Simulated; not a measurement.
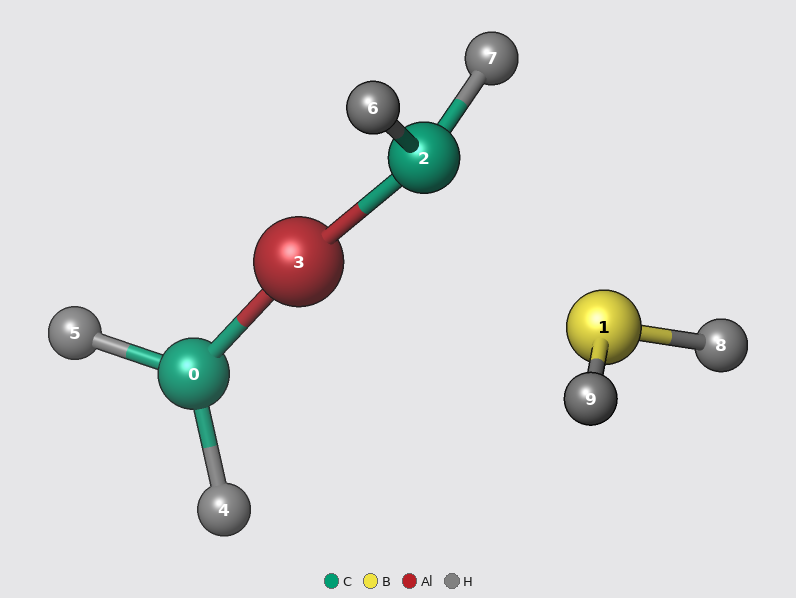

Starting geometry of the run. Atoms are numbered from 0, in the order of the input.

Input:

```yaml
crystal:
  periodic: [false, false, false]
  atoms:
    - {symbol: C, position_ang: [-0.420468, 1.989417, 0.484100]}
    - {symbol: B, position_ang: [0.777603, -1.591817, 0.326449]}
    - {symbol: C, position_ang: [-0.363414, -0.526937, -0.897287]}
    - {symbol: Al, position_ang: [-0.438418, 0.806620, -0.237340]}
    - {symbol: H, position_ang: [0.121289, 2.093938, 1.419600]}
    - {symbol: H, position_ang: [-0.943994, 2.883815, 0.162571]}
    - {symbol: H, position_ang: [0.159414, -0.528423, -1.858376]}
    - {symbol: H, position_ang: [-1.316143, -1.062924, -0.944944]}
    - {symbol: H, position_ang: [0.274908, -2.202342, 1.161349]}
    - {symbol: H, position_ang: [1.912077, -1.621241, 0.140431]}
basis:
  gaussian: {orbitals: def2-SVP}
hamiltonian: {xc: pbe, dispersion: d4}
relax: {f_tol: 0.03, max_steps: 250}
```

Command:

```sh
dft run in.yaml --threads 2 --pin off --events-out ev --progress --plain --max-ram 4352MiB
```

Result (its end):

```
mean field -9430.32714844 eV, -346.5581305998 hartree, gradient 2.4e-5 eV, S^2 0.000000; 1 other end points of the search recorded, 0 dependent functions left out
the calculation of the forces begins
reference -9430.32718824 eV, -346.5581320626 hartree; 18, 18 occupied and 72, 72 virtual orbitals, 1011 factors
Total energy: -9430.50477088 eV, -346.5646581040 hartree
Atom 0 at    -0.217241     2.107403     0.788371 Å, force    -0.002538     0.002098     0.009607 eV/Å
Atom 1 at     0.716579    -1.347129     0.084104 Å, force     0.004881     0.008568    -0.002374 eV/Å
Atom 2 at    -0.384458    -1.133924    -0.970324 Å, force     0.000420    -0.002787    -0.001334 eV/Å
Atom 3 at    -0.646473     0.736477    -0.339496 Å, force     0.001234    -0.004042    -0.005403 eV/Å
Atom 4 at    -0.898644     2.379102     1.618323 Å, force     0.000450     0.002482     0.002231 eV/Å
Atom 5 at     0.361574     2.980201     0.428595 Å, force     0.001322    -0.001899    -0.005142 eV/Å
Atom 6 at    -0.104861    -1.048503    -2.040564 Å, force    -0.001395     0.000076     0.000493 eV/Å
Atom 7 at    -1.368191    -1.630355    -0.841471 Å, force    -0.000061    -0.000312     0.000271 eV/Å
Atom 8 at     0.429566    -1.736419     1.203379 Å, force    -0.003611    -0.002126     0.001019 eV/Å
Atom 9 at     1.875004    -1.066746    -0.174364 Å, force    -0.000702    -0.002057     0.000631 eV/Å
Dipole moment:    -0.333423    -0.008806    -0.356351 e Å
```

The run behind this (10 atoms in its input) took 70 s (wall time) on 2 threads of Intel Xeon Platinum 8259CL. The host was shared, so the time is rough. The program was a development build.
